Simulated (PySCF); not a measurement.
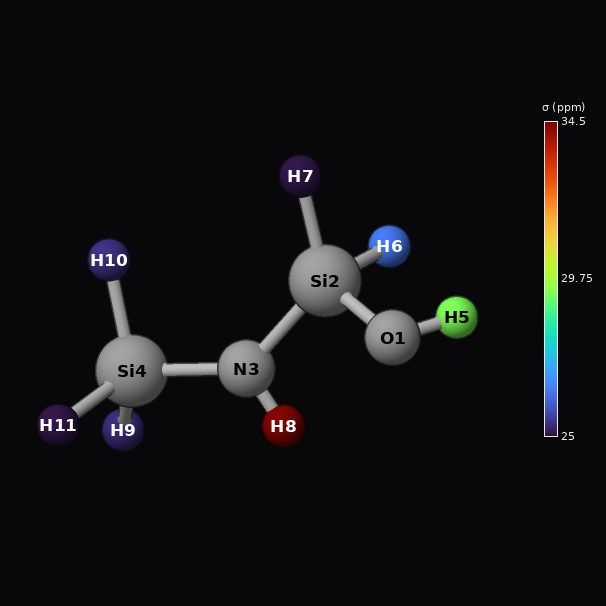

Atoms are coloured by their isotropic NMR shieldings (H only, the others grey). Geometry: a frame of a GFN2-xTB molecular-dynamics simulation, not a minimum. Properties computed with GIAO PBE0/pcSseg-1 NMR shielding, non-relativistic, gas phase (PySCF 2.14.0).

Which H atom is the most shielded (lowest chemical shift)?

Answer. H8 (34.41 ppm).

Which H atom is the least shielded (highest chemical shift)?

Answer. H11 (25.10 ppm).

How wide is the range of H shifts?

Answer. 9.31 ppm.

List the isotropic NMR shieldings of the H atoms.

```
atom  σ (ppm)
  H5    29.31
  H6    26.40
  H7    25.11
  H8    34.41
  H9    25.35
 H10    25.42
 H11    25.10
```

Run time: the PBE0/pcSseg-1 NMR shielding run behind this (11 atoms in its input) took 22 s on one thread (processor not recorded).
